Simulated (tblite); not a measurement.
Energy and gradient calculation, with input and output: TaN2H5O2

TaN2H5O2, computed with GFN2-xTB, U-SCC (tblite 0.8.0).

The geometry comes from this level: PBE0-D4/def2-TZVP.

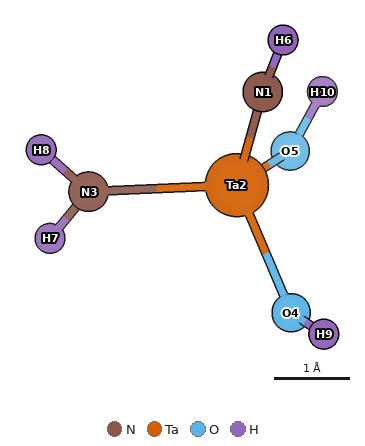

*The structure (ball-and-stick view, seen at a tilt; atoms are numbered from 1 in the order of the input). Sticks mark near contacts.*

Bond lengths as drawn: H–N 1.01 Å, H–O 0.96 Å, N–Ta 1.77 to 1.99 Å and O–Ta 1.92 Å.

Key numbers

```tsv
quantity	value
outcome	converged
total energy	−18.441007 hartree
largest force	1.245 eV/Å
dipole moment	1.32 D
hardware	1 thread of Intel Xeon @ 2.50GHz (Skylake/Cascade Lake), 189 GiB of memory available, shared host
wall time	0.53 s
peak memory	0.067 GiB
```

Input (run.py)
```python
# GFN2-xTB energy and gradient with ASE
import json
import numpy as np
from ase import Atoms
from ase.units import Bohr
from tblite.ase import TBLite
from ase.units import kcal, mol as mol_
from ase.units import Debye

molecule = Atoms(["N", "Ta", "N", "O", "O", "H", "H", "H", "H", "H"], positions=Bohr * np.array([
    [-1.940182, 2.444172, -0.819385],
    [0.217696, 0.207114, 0.412527],
    [-0.017197, -2.717615, -1.927332],
    [-0.653278, -0.803512, 3.783799],
    [3.607676, 1.491183, 0.487549],
    [-3.128064, 3.804208, -1.408224],
    [0.997208, -4.322749, -1.733257],
    [-1.142717, -2.825330, -3.457632],
    [-2.088714, -0.408559, 4.806518],
    [4.304985, 3.034522, -0.139462],
]))
start = molecule.get_positions()

molecule.calc = TBLite(method="GFN2-xTB", accuracy=0.1, spin_polarization=1.0)
print(f"E: {molecule.get_potential_energy() / (kcal / mol_):.6f} kcal/mol")
print(f"Dipole: {np.linalg.norm(molecule.get_dipole_moment()) / Debye:.4f} D")
for a, q in zip(molecule, molecule.get_charges()):
    print(f"{a.symbol}{a.index + 1} {q:+.4f}")
print("Forces (eV/angstrom):")
for a, F in zip(molecule, molecule.get_forces()):
    print(f"{a.symbol:<2} {F[0]:11.6f} {F[1]:11.6f} {F[2]:11.6f}")
json.dump(dict(energy=molecule.get_potential_energy(), forces=molecule.get_forces().tolist(), dipole=molecule.get_dipole_moment().tolist(), charges=molecule.get_charges().tolist(),
               symbols=molecule.get_chemical_symbols(), start=start.tolist(), final=molecule.positions.tolist()), open("results.json", "w"))
```

Run as:
```bash
python run.py
```

What the program printed
```
------------------------------------------------------------
  cycle        total energy    energy error   density error
------------------------------------------------------------
      1     -17.84700330705  -1.7985244E+01   2.9693328E-01
      2     -18.01973258938  -1.7272928E-01   3.6450646E-01
      3     -18.42999448786  -4.1026190E-01   1.0862212E-01
      4     -18.43439608744  -4.4015996E-03   1.0117526E-01
      5     -18.43604162327  -1.6455358E-03   6.6410906E-02
      6     -18.44090216185  -4.8605386E-03   1.1527034E-02
      7     -18.44097522616  -7.3064306E-05   6.5767636E-03
      8     -18.44092586017   4.9365991E-05   4.3161776E-03
      9     -18.44100681868  -8.0958511E-05   9.2227991E-04
     10     -18.44100611883   6.9984375E-07   8.7297643E-04
     11     -18.44100710717  -9.8833208E-07   1.3284299E-04
     12     -18.44100729261  -1.8544524E-07   4.1206666E-05
     13     -18.44100730283  -1.0217093E-08   1.5532346E-05
     14     -18.44100730353  -7.0098238E-10   5.2703686E-06
     15     -18.44100730352   1.1418422E-11   1.4188848E-06
------------------------------------------------------------

 total:                                   0.014 sec
E: -11571.906791 kcal/mol
Dipole: 1.3216 D
N1 -0.4890
Ta2 +0.9614
N3 -0.4622
O4 -0.5932
O5 -0.5932
H6 +0.2004
H7 +0.1762
H8 +0.1843
H9 +0.3076
H10 +0.3077
Forces (eV/angstrom):
N    -0.389622    0.381093   -0.238500
Ta    0.853593   -0.560373    0.712399
N    -0.073635    0.361375    0.156369
O    -0.116655    0.063585   -0.264709
O    -0.249863   -0.013088   -0.161680
H    -0.134307    0.139871   -0.076169
H     0.015902   -0.161844   -0.092135
H    -0.034789   -0.269533   -0.232552
H    -0.047561   -0.033526    0.185529
H     0.176937    0.092440    0.011448
```

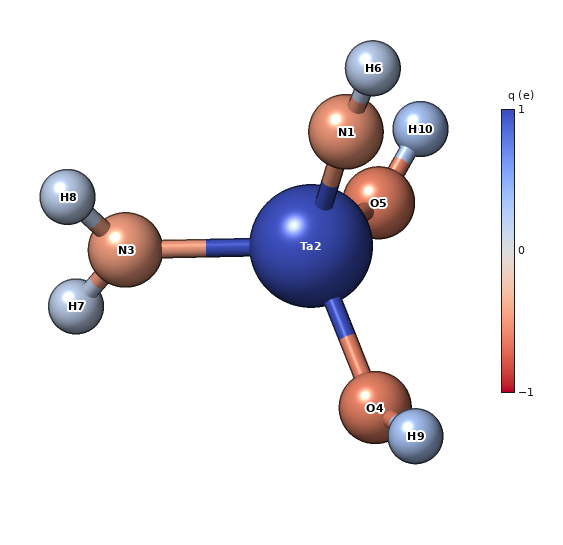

*Mulliken charges, as the colour of each atom (ball-and-stick view, seen at a tilt; atoms are numbered from 1 in the order of the input).*

By element: N −0.49 to −0.46, Ta +0.96, O −0.59 and H +0.18 to +0.31 e.
